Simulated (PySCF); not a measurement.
# C₂H₃FSe: NMR shieldings, spin-spin couplings, relativistic core levels

What do calculations give for the NMR shieldings, spin-spin couplings, relativistic core levels of C₂H₃FSe (`CC(F)=[Se]`)?

Computed with PySCF 2.14.0 and routines of our own; the level stands in each step. Atoms count from 0.

## 1. The starting structure

7 atoms, charge 0, multiplicity 1; geometry from: GFN2-xTB.

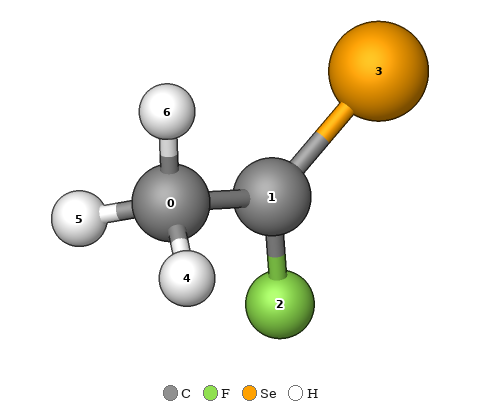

The starting geometry (carbon grey, fluorine green, selenium orange, hydrogen white).

## 2. Optimising the geometry at PBE0-D3(BJ)/def2-SVP

Job settings and geometry (Å):

```
{"job": {"xc": "PBE0", "basis": "def2-SVP", "d3": "d3bj", "grid": 1, "maxiter": 30, "shake": 0.01, "kind": "geom"}, "charge": 0, "multiplicity": 1}
C     -0.678460    -0.084730    -0.021230
C      0.769760     0.036390     0.029570
F      1.325240    -1.046870     0.557880
Se     1.823300     1.364110    -0.503540
H     -1.101550    -0.210490     0.969610
H     -0.992380    -0.925030    -0.619210
H     -1.111960     0.837520    -0.463010
```

Started as:

```sh
OMP_NUM_THREADS=1 python heavy_run.py task.json out
```

The driver reads the jobs from task.json and runs them one after another.

Standard output:

```text
step   0  E = -2578.49040350  max force = 0.031307
step   1  E = -2578.49193504  max force = 0.007455
step   2  E = -2578.49225230  max force = 0.006012
step   3  E = -2578.49239798  max force = 0.001391
step   4  E = -2578.49241225  max force = 0.001832
step   5  E = -2578.49246423  max force = 0.001450
step   6  E = -2578.49253657  max force = 0.002095
step   7  E = -2578.49258978  max force = 0.002333
step   8  E = -2578.49261143  max force = 0.001108
step   9  E = -2578.49261986  max force = 0.000142
optimisation converged
```

It took 25 s on 1 thread of Arm Neoverse V1, shared host; peak memory 0.36 GiB.

Step by step:

```
step  energy from step 0 (eV)  largest force component (eV/Å)
   0                   0.0000                          1.6099
   1                  -0.0417                          0.3834
   2                  -0.0503                          0.3091
   3                  -0.0543                          0.0715
   4                  -0.0547                          0.0942
   5                  -0.0561                          0.0746
   6                  -0.0580                          0.1077
   7                  -0.0595                          0.1200
   8                  -0.0601                          0.0570
   9                  -0.0603                          0.0073
```

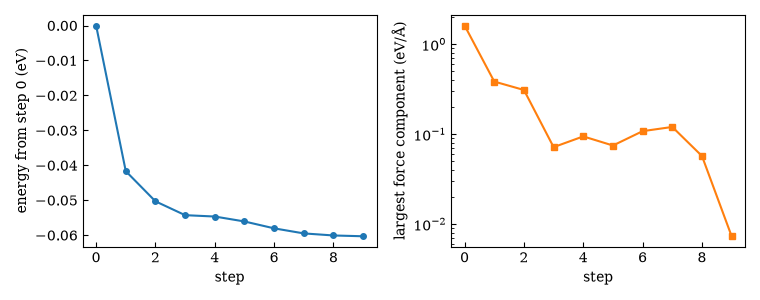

Energy and largest force along the relaxation.

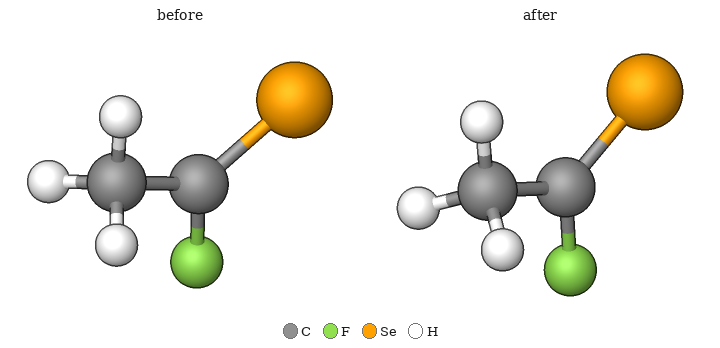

Before and after, at one scale.

Distances of close pairs at the start and the end, largest changes first:

```
  bond  before (Å)  after (Å)  change (Å)
 C0–C1       1.454      1.484      +0.029
 C0–H5       1.078      1.103      +0.025
C1–Se3       1.777      1.752      -0.025
 C0–H4       1.085      1.103      +0.019
 C0–H6       1.111      1.094      -0.016
 C1–F2       1.327      1.325      -0.002
```

The next job starts from the end point, and lists it.

```
                         at the end point                 value
  point group (found at 0.08 Å tolerance)                    Cs
rotational constants (GHz, main isotopes)  10.243, 2.966, 2.333
                        dipole moment (D)                  2.44
```

## 3. NMR shieldings: PBE0/pcJ-1 Se:dyall-v2z, spin–orbit

Job settings and geometry (Å):

```
{"job": {"kind": "hnmr", "xc": "PBE0", "basis": {"default": "pcJ-1", "Se": "dyall-v2z"}, "rel": "so"}, "charge": 0, "multiplicity": 1}
C     -0.689827    -0.042991     0.031726
C      0.790471     0.022528    -0.043384
F      1.341930    -0.983607     0.619522
Se     1.783915     1.213950    -0.858291
H     -1.004572     0.012122     1.087687
H     -1.032274    -1.019220    -0.350646
H     -1.155278     0.767579    -0.537503
```

With the program's defaults for keys left out, this is: PBE0/pcJ-1 Se:dyall-v2z GIAO NMR shielding, X2C with spin-orbit coupling, screened-nuclear two-electron part, Gaussian nuclei, gas phase.

Standard output:

```text
spin-free SCF
coarse grid: 30408 points
cycle   1  E = -2607.3309168129  dE =  3.797e-01  |g| = 5.903e-01  |ddm| = 2.295e+00
cycle   2  E = -2607.1203199454  dE =  2.106e-01  |g| = 1.111e+00  |ddm| = 1.214e+00
cycle   3  E = -2607.3944916330  dE = -2.742e-01  |g| = 2.127e-01  |ddm| = 9.458e-01
cycle   4  E = -2607.4022002489  dE = -7.709e-03  |g| = 8.749e-02  |ddm| = 2.339e-01
cycle   5  E = -2607.4037393297  dE = -1.539e-03  |g| = 2.052e-02  |ddm| = 8.616e-02
cycle   6  E = -2607.4038204029  dE = -8.107e-05  |g| = 3.719e-03  |ddm| = 1.650e-02
cycle   7  E = -2607.4038230808  dE = -2.678e-06  |g| = 1.075e-03  |ddm| = 3.404e-03
final grid: 63216 points
cycle   8  E = -2607.4039262270  dE =  9.338e-07  |g| = 2.352e-03  |ddm| = 3.479e-03
cycle   9  E = -2607.4039207372  dE =  5.490e-06  |g| = 5.236e-03  |ddm| = 6.899e-03
cycle  10  E = -2607.4039275552  dE = -6.818e-06  |g| = 2.504e-04  |ddm| = 4.775e-03
cycle  11  E = -2607.4039275637  dE = -8.451e-09  |g| = 1.666e-04  |ddm| = 2.661e-04
cycle  12  E = -2607.4039275683  dE = -4.684e-09  |g| = 3.573e-05  |ddm| = 1.010e-04
converged SCF energy = -2607.4039275683
two-component SCF
cycle   1  E = -2607.3485868104  dE = -2.607e+03  |FDS-SDF| = 1.945e+01
cycle   2  E = -2607.4681946714  dE = -1.196e-01  |FDS-SDF| = 8.767e-02
cycle   3  E = -2607.4683358505  dE = -1.412e-04  |FDS-SDF| = 4.324e-03
cycle   4  E = -2607.4683593804  dE = -2.353e-05  |FDS-SDF| = 2.364e-03
cycle   5  E = -2607.4683658543  dE = -6.474e-06  |FDS-SDF| = 1.696e-03
cycle   6  E = -2607.4683706567  dE = -4.802e-06  |FDS-SDF| = 7.082e-04
cycle   7  E = -2607.4683713558  dE = -6.991e-07  |FDS-SDF| = 4.649e-04
cycle   8  E = -2607.4683716019  dE = -2.460e-07  |FDS-SDF| = 9.042e-05
cycle   9  E = -2607.4683716164  dE = -1.459e-08  |FDS-SDF| = 7.159e-05
converged, E = -2607.4683716164

Field gradients (au) and densities at the nuclei (bohr^-3)
atom        Vxx        Vyy        Vzz        centre      nuclear mean
  0 C     -0.0185    -0.0839     0.1023        125.737        125.735
  1 C      0.2034     0.2871    -0.4905        126.056        126.054
  2 F     -0.7705    -1.8701     2.6406        449.663        449.643
  3 Se     2.5358     3.5434    -6.0791      36603.929      36555.680
  4 H     -0.1313    -0.1457     0.2770          0.462          0.462
  5 H     -0.1313    -0.1459     0.2772          0.463          0.463
  6 H     -0.1371    -0.1495     0.2866          0.470          0.470
without picture change
  3 Se                          -6.2740                     58352.596

Core orbital energies (eV)
atom   shell        mean    spread
  3 Se 1s       -12550.641   0.000
  3 Se 2s        -1626.945   0.000
  3 Se 3s         -221.544   0.000
  3 Se 4s          -19.895   0.000
  3 Se 2p1/2     -1457.690   0.000
  3 Se 2p3/2     -1416.067   0.057
  3 Se 3p1/2      -163.272   0.000
  3 Se 3p3/2      -157.304   0.210
  3 Se 3d3/2       -56.889   0.255
  3 Se 3d5/2       -55.988   0.326

vertical triplet (scalar unrestricted SCF): 2.292 eV

Shielding tensors (ppm)
atom      isotropic    diamagn.    paramagn.     s11        s22        s33       span
  0 C       140.49      249.49     -109.00     112.07     123.17     186.22      74.14
  1 C       -52.78      247.87     -300.65    -318.33      73.31      86.68     405.01
  2 F        49.65      471.91     -422.26    -240.33      63.91     325.38     565.70
  3 Se      642.87     2875.00    -2232.13    -743.75     849.33    1823.01    2566.76
  4 H        31.02       28.50        2.52      26.15      28.15      38.77      12.61
  5 H        30.88       28.53        2.34      25.99      28.03      38.61      12.61
  6 H        28.10       29.07       -0.97      23.91      29.10      31.29       7.38
```

It took 90 s on 1 thread of Arm Neoverse V1, shared host; peak memory 1.1 GiB.

From this job:

```
                       quantity       value
energy from spin-orbit coupling  -0.0644 Eh
```

## 4. Spin-spin couplings: PBE0/pcJ-1 Se:dyall-v2z, spin–orbit

The job, as its differences from that of step 3:

```diff
@@ -1,2 +1,2 @@
-{"job": {"kind": "hnmr", "xc": "PBE0", "basis": {"default": "pcJ-1", "Se": "dyall-v2z"}, "rel": "so"}, "charge": 0, "multiplicity": 1}
+{"job": {"kind": "hj", "xc": "PBE0", "basis": {"default": "pcJ-1", "Se": "dyall-v2z"}, "rel": "so", "atoms": [3]}, "charge": 0, "multiplicity": 1}
 C     -0.689827    -0.042991     0.031726
```

With the program's defaults for keys left out, this is: PBE0/pcJ-1 Se:dyall-v2z indirect spin-spin coupling, X2C with spin-orbit coupling, screened-nuclear two-electron part, Gaussian nuclei, gas phase.

Standard output:

```text
spin-free SCF
coarse grid: 30408 points
cycle   1  E = -2607.3309168129  dE =  3.797e-01  |g| = 5.903e-01  |ddm| = 2.295e+00
cycle   2  E = -2607.1203199454  dE =  2.106e-01  |g| = 1.111e+00  |ddm| = 1.214e+00
cycle   3  E = -2607.3944916330  dE = -2.742e-01  |g| = 2.127e-01  |ddm| = 9.458e-01
cycle   4  E = -2607.4022002489  dE = -7.709e-03  |g| = 8.749e-02  |ddm| = 2.339e-01
cycle   5  E = -2607.4037393297  dE = -1.539e-03  |g| = 2.052e-02  |ddm| = 8.616e-02
cycle   6  E = -2607.4038204029  dE = -8.107e-05  |g| = 3.719e-03  |ddm| = 1.650e-02
cycle   7  E = -2607.4038230808  dE = -2.678e-06  |g| = 1.075e-03  |ddm| = 3.404e-03
final grid: 63216 points
cycle   8  E = -2607.4039262270  dE =  9.338e-07  |g| = 2.352e-03  |ddm| = 3.479e-03
cycle   9  E = -2607.4039207372  dE =  5.490e-06  |g| = 5.236e-03  |ddm| = 6.899e-03
cycle  10  E = -2607.4039275552  dE = -6.818e-06  |g| = 2.504e-04  |ddm| = 4.775e-03
cycle  11  E = -2607.4039275637  dE = -8.451e-09  |g| = 1.666e-04  |ddm| = 2.661e-04
cycle  12  E = -2607.4039275683  dE = -4.684e-09  |g| = 3.573e-05  |ddm| = 1.010e-04
converged SCF energy = -2607.4039275683
two-component SCF
cycle   1  E = -2607.3485868104  dE = -2.607e+03  |FDS-SDF| = 1.945e+01
cycle   2  E = -2607.4681946714  dE = -1.196e-01  |FDS-SDF| = 8.767e-02
cycle   3  E = -2607.4683358505  dE = -1.412e-04  |FDS-SDF| = 4.324e-03
cycle   4  E = -2607.4683593804  dE = -2.353e-05  |FDS-SDF| = 2.364e-03
cycle   5  E = -2607.4683658543  dE = -6.474e-06  |FDS-SDF| = 1.696e-03
cycle   6  E = -2607.4683706567  dE = -4.802e-06  |FDS-SDF| = 7.082e-04
cycle   7  E = -2607.4683713558  dE = -6.991e-07  |FDS-SDF| = 4.649e-04
cycle   8  E = -2607.4683716019  dE = -2.460e-07  |FDS-SDF| = 9.042e-05
cycle   9  E = -2607.4683716164  dE = -1.459e-08  |FDS-SDF| = 7.159e-05
converged, E = -2607.4683716164

Indirect spin-spin couplings
  i        j     bonds      J/Hz   K/1e19 T2/J   anisotropy/Hz
  3  77Se   0  13C    2       -9.79      -16.91        63.2
  3  77Se   1  13C    1     -259.25     -447.94      -396.8
  3  77Se   2  19F    2     -355.58     -164.16     -1145.5
  3  77Se   4   1H    3       -0.46       -0.20        88.8
  3  77Se   5   1H    3       -0.18       -0.08        84.4
  3  77Se   6   1H    3       -3.07       -1.34       -13.3
```

It took 63 s on 1 thread of Arm Neoverse V1, shared host; peak memory 0.81 GiB.

In short:

```
                       quantity       value
energy from spin-orbit coupling  -0.0644 Eh
```

## 5. Relativistic core levels: PBE0/pcJ-1 Se:dyall-v2z, spin–orbit

Job settings and geometry (Å):

```
{"job": {"kind": "hxps", "xc": "PBE0", "basis": {"default": "pcJ-1", "Se": "dyall-v2z"}, "rel": "so", "holes": [[3, "3d"]]}, "charge": 0, "multiplicity": 1}
C     -0.689827    -0.042991     0.031726
C      0.790471     0.022528    -0.043384
F      1.341930    -0.983607     0.619522
Se     1.783915     1.213950    -0.858291
H     -1.004572     0.012122     1.087687
H     -1.032274    -1.019220    -0.350646
H     -1.155278     0.767579    -0.537503
```

Level: PBE0/pcJ-1 Se:dyall-v2z core ionisation, delta-SCF with one localised hole, X2C with spin-orbit coupling, screened-nuclear two-electron part, Gaussian nuclei, gas phase.

Standard output:

```text
spin-free SCF
coarse grid: 30408 points
cycle   1  E = -2607.3309168129  dE =  3.797e-01  |g| = 5.903e-01  |ddm| = 2.295e+00
cycle   2  E = -2607.1203199454  dE =  2.106e-01  |g| = 1.111e+00  |ddm| = 1.214e+00
cycle   3  E = -2607.3944916330  dE = -2.742e-01  |g| = 2.127e-01  |ddm| = 9.458e-01
cycle   4  E = -2607.4022002489  dE = -7.709e-03  |g| = 8.749e-02  |ddm| = 2.339e-01
cycle   5  E = -2607.4037393297  dE = -1.539e-03  |g| = 2.052e-02  |ddm| = 8.616e-02
cycle   6  E = -2607.4038204029  dE = -8.107e-05  |g| = 3.719e-03  |ddm| = 1.650e-02
cycle   7  E = -2607.4038230808  dE = -2.678e-06  |g| = 1.075e-03  |ddm| = 3.404e-03
final grid: 63216 points
cycle   8  E = -2607.4039262270  dE =  9.338e-07  |g| = 2.352e-03  |ddm| = 3.479e-03
cycle   9  E = -2607.4039207372  dE =  5.490e-06  |g| = 5.236e-03  |ddm| = 6.899e-03
cycle  10  E = -2607.4039275552  dE = -6.818e-06  |g| = 2.504e-04  |ddm| = 4.775e-03
cycle  11  E = -2607.4039275637  dE = -8.451e-09  |g| = 1.666e-04  |ddm| = 2.661e-04
cycle  12  E = -2607.4039275683  dE = -4.684e-09  |g| = 3.573e-05  |ddm| = 1.010e-04
converged SCF energy = -2607.4039275683
two-component SCF
cycle   1  E = -2607.3485868104  dE = -2.607e+03  |FDS-SDF| = 1.945e+01
cycle   2  E = -2607.4681946714  dE = -1.196e-01  |FDS-SDF| = 8.767e-02
cycle   3  E = -2607.4683358505  dE = -1.412e-04  |FDS-SDF| = 4.324e-03
cycle   4  E = -2607.4683593804  dE = -2.353e-05  |FDS-SDF| = 2.364e-03
cycle   5  E = -2607.4683658543  dE = -6.474e-06  |FDS-SDF| = 1.696e-03
cycle   6  E = -2607.4683706567  dE = -4.802e-06  |FDS-SDF| = 7.082e-04
cycle   7  E = -2607.4683713558  dE = -6.991e-07  |FDS-SDF| = 4.649e-04
cycle   8  E = -2607.4683716019  dE = -2.460e-07  |FDS-SDF| = 9.042e-05
cycle   9  E = -2607.4683716164  dE = -1.459e-08  |FDS-SDF| = 7.159e-05
converged, E = -2607.4683716164

Field gradients (au) and densities at the nuclei (bohr^-3)
atom        Vxx        Vyy        Vzz        centre      nuclear mean
  0 C     -0.0185    -0.0839     0.1023        125.737        125.735
  1 C      0.2034     0.2871    -0.4905        126.056        126.054
  2 F     -0.7705    -1.8701     2.6406        449.663        449.643
  3 Se     2.5358     3.5434    -6.0791      36603.929      36555.680
  4 H     -0.1313    -0.1457     0.2770          0.462          0.462
  5 H     -0.1313    -0.1459     0.2772          0.463          0.463
  6 H     -0.1371    -0.1495     0.2866          0.470          0.470
without picture change
  3 Se                          -6.2740                     58352.596

Core orbital energies (eV)
atom   shell        mean    spread
  3 Se 1s       -12550.641   0.000
  3 Se 2s        -1626.945   0.000
  3 Se 3s         -221.544   0.000
  3 Se 4s          -19.895   0.000
  3 Se 2p1/2     -1457.690   0.000
  3 Se 2p3/2     -1416.067   0.057
  3 Se 3p1/2      -163.272   0.000
  3 Se 3p3/2      -157.304   0.210
  3 Se 3d3/2       -56.889   0.255
  3 Se 3d5/2       -55.988   0.326

hole in 3d5/2 of atom 3
cycle   1  E = -2604.8768095384  dE = -2.605e+03  |FDS-SDF| = 2.075e+00
cycle   2  E = -2604.9192123200  dE = -4.240e-02  |FDS-SDF| = 2.248e+00
cycle   3  E = -2605.2181817174  dE = -2.990e-01  |FDS-SDF| = 1.880e-01
cycle   4  E = -2605.2205783094  dE = -2.397e-03  |FDS-SDF| = 1.241e-01
cycle   5  E = -2605.2233605797  dE = -2.782e-03  |FDS-SDF| = 1.216e-02
cycle   6  E = -2605.2233973098  dE = -3.673e-05  |FDS-SDF| = 6.073e-03
cycle   7  E = -2605.2234052193  dE = -7.909e-06  |FDS-SDF| = 2.611e-03
cycle   8  E = -2605.2234075352  dE = -2.316e-06  |FDS-SDF| = 7.092e-04
cycle   9  E = -2605.2234078237  dE = -2.885e-07  |FDS-SDF| = 2.909e-04
cycle  10  E = -2605.2234078956  dE = -7.192e-08  |FDS-SDF| = 1.175e-04
converged, E = -2605.2234078956

Core binding energies (eV)
atom   line    delta-SCF   -orbital   splitting
  3 Se 3d5/2      61.155      55.99     0.901
```

It took 52 s on 1 thread of Arm Neoverse V1, shared host; peak memory 0.9 GiB.

In short:

```
                       quantity       value
energy from spin-orbit coupling  -0.0644 Eh
```

## 6. NMR shieldings: PBE0/pcJ-1 Se:dyall-v2z, spin-free

Job settings and geometry (Å):

```
{"job": {"kind": "hnmr", "xc": "PBE0", "basis": {"default": "pcJ-1", "Se": "dyall-v2z"}, "rel": "sf"}, "charge": 0, "multiplicity": 1}
C     -0.689827    -0.042991     0.031726
C      0.790471     0.022528    -0.043384
F      1.341930    -0.983607     0.619522
Se     1.783915     1.213950    -0.858291
H     -1.004572     0.012122     1.087687
H     -1.032274    -1.019220    -0.350646
H     -1.155278     0.767579    -0.537503
```

With the program's defaults for keys left out, this is: PBE0/pcJ-1 Se:dyall-v2z GIAO NMR shielding, spin-free X2C, Gaussian nuclei, gas phase.

Standard output:

```text
spin-free SCF
coarse grid: 30408 points
cycle   1  E = -2607.3309168129  dE =  3.797e-01  |g| = 5.903e-01  |ddm| = 2.295e+00
cycle   2  E = -2607.1203199454  dE =  2.106e-01  |g| = 1.111e+00  |ddm| = 1.214e+00
cycle   3  E = -2607.3944916330  dE = -2.742e-01  |g| = 2.127e-01  |ddm| = 9.458e-01
cycle   4  E = -2607.4022002489  dE = -7.709e-03  |g| = 8.749e-02  |ddm| = 2.339e-01
cycle   5  E = -2607.4037393297  dE = -1.539e-03  |g| = 2.052e-02  |ddm| = 8.616e-02
cycle   6  E = -2607.4038204029  dE = -8.107e-05  |g| = 3.719e-03  |ddm| = 1.650e-02
cycle   7  E = -2607.4038230808  dE = -2.678e-06  |g| = 1.075e-03  |ddm| = 3.404e-03
final grid: 63216 points
cycle   8  E = -2607.4039262270  dE =  9.338e-07  |g| = 2.352e-03  |ddm| = 3.479e-03
cycle   9  E = -2607.4039207372  dE =  5.490e-06  |g| = 5.236e-03  |ddm| = 6.899e-03
cycle  10  E = -2607.4039275552  dE = -6.818e-06  |g| = 2.504e-04  |ddm| = 4.775e-03
cycle  11  E = -2607.4039275637  dE = -8.451e-09  |g| = 1.666e-04  |ddm| = 2.661e-04
cycle  12  E = -2607.4039275683  dE = -4.684e-09  |g| = 3.573e-05  |ddm| = 1.010e-04
converged SCF energy = -2607.4039275683
check of the scalar solution
cycle   1  E = -2607.4039275683  dE = -2.607e+03  |FDS-SDF| = 3.573e-05
cycle   2  E = -2607.4039275682  dE =  1.628e-10  |FDS-SDF| = 4.860e-05
converged, E = -2607.4039275682

Field gradients (au) and densities at the nuclei (bohr^-3)
atom        Vxx        Vyy        Vzz        centre      nuclear mean
  0 C     -0.0184    -0.0840     0.1024        125.737        125.735
  1 C      0.2025     0.2891    -0.4917        126.056        126.054
  2 F     -0.7689    -1.8713     2.6402        449.663        449.644
  3 Se     2.5474     3.5444    -6.0917      36601.172      36552.923
  4 H     -0.1313    -0.1457     0.2770          0.462          0.462
  5 H     -0.1313    -0.1459     0.2772          0.463          0.463
  6 H     -0.1371    -0.1495     0.2866          0.470          0.470
without picture change
  3 Se                          -6.2864                     58353.035

Core orbital energies (eV)
atom   shell        mean    spread
  3 Se 1s       -12550.792   0.000
  3 Se 2s        -1626.976   0.000
  3 Se 3s         -221.551   0.000
  3 Se 4s          -19.897   0.000
  3 Se 2p        -1429.726   0.088
  3 Se 3p         -159.262   0.338
  3 Se 3d          -56.351   0.370

Shielding tensors (ppm)
atom      isotropic    diamagn.    paramagn.     s11        s22        s33       span
  0 C       146.91      250.36     -103.45     124.24     127.41     189.08      64.85
  1 C       -73.23      248.67     -321.90    -325.51      41.71      64.12     389.63
  2 F        45.37      475.02     -429.66    -238.09      48.92     325.27     563.35
  3 Se      308.66     3013.32    -2704.66   -1109.64     345.93    1689.69    2799.33
  4 H        28.70       28.50        0.20      25.64      26.78      33.69       8.05
  5 H        28.74       28.54        0.20      25.55      26.91      33.75       8.20
  6 H        28.23       29.08       -0.84      24.09      29.25      31.36       7.26
```

Run time: 21 s. Hardware: 1 thread of Arm Neoverse V1, shared host; peak memory 0.95 GiB.

[end of part 1 of 2]
